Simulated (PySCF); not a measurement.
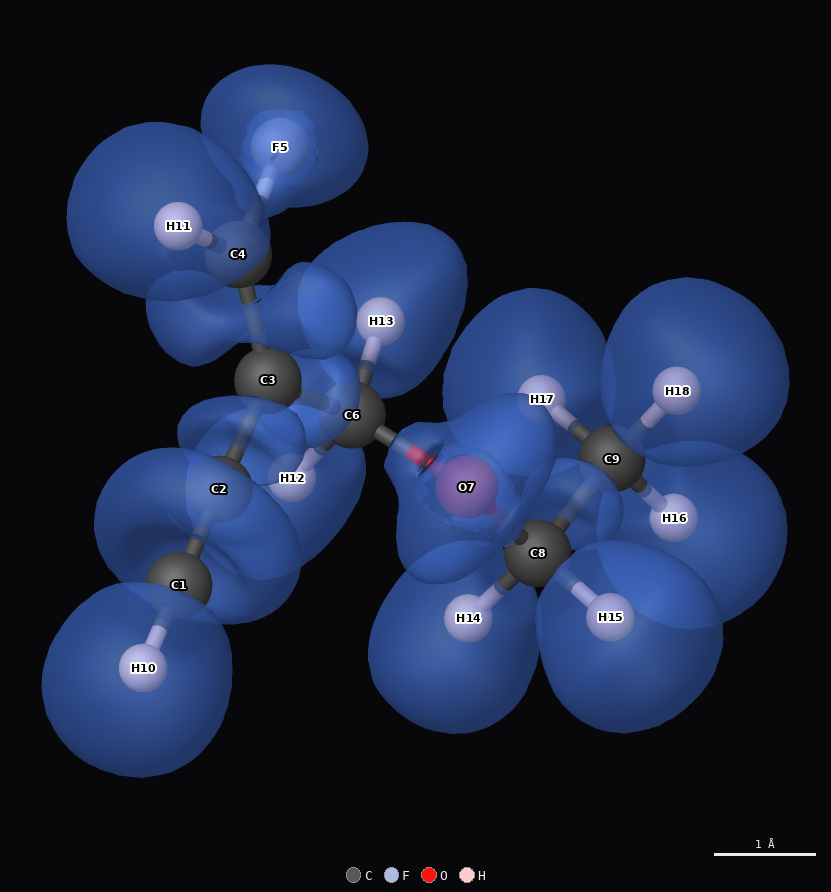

The picture shows: C7H9FO. Isosurface of the ELF at 0.75 (blue), seen at an oblique angle. Only the valence region is drawn (cores and ρ < 0.01 e/Å³ removed).

Geometry: GFN2-xTB.

Theory: PBE0/pcSseg-1, SCF density, gas phase, non-relativistic (PySCF).

```xyz
18

C     2.9438    0.6605   -2.0335
C     2.3180   -0.0097   -1.2590
C     1.5249   -0.7888   -0.3853
C     2.1046   -1.6788    0.4166
F     1.4010   -2.4566    1.2541
C     0.0352   -0.5566   -0.4195
O    -0.2186    0.7905   -0.0830
C    -1.5209    1.2356   -0.3813
C    -2.6090    0.6310    0.5043
H     3.5089    1.2445   -2.6968
H     3.1651   -1.8751    0.4652
H    -0.3393   -0.7656   -1.4365
H    -0.4550   -1.2422    0.2851
H    -1.7511    1.0373   -1.4404
H    -1.4788    2.3173   -0.2304
H    -3.5570    1.1188    0.2940
H    -2.7210   -0.4345    0.3177
H    -2.3598    0.7786    1.5522
```

Where are the electrons localised?

Answer. The ELF exceeds this value in five regions between bonded C–C atoms (shared pairs), nine regions around hydrogen nuclei, one region on F in which the atom's valence shell and bonds are merged and one region on O in which the atom's valence shell and bonds are merged.

Values along some short contacts:
C–C (1.20 Å): the ELF peaks at about 0.85 between the atoms; a short, multiple covalent bond. C–F (1.34 Å): the ELF peaks at about 0.85 between the atoms: a polar covalent bond.

The PBE0/pcSseg-1 NMR shielding run behind this (18 atoms in its input) took 39 s of wall time on one thread of Arm Neoverse V1, with a peak memory of 0.87 GiB. The host was shared with other jobs, which can slow a run.
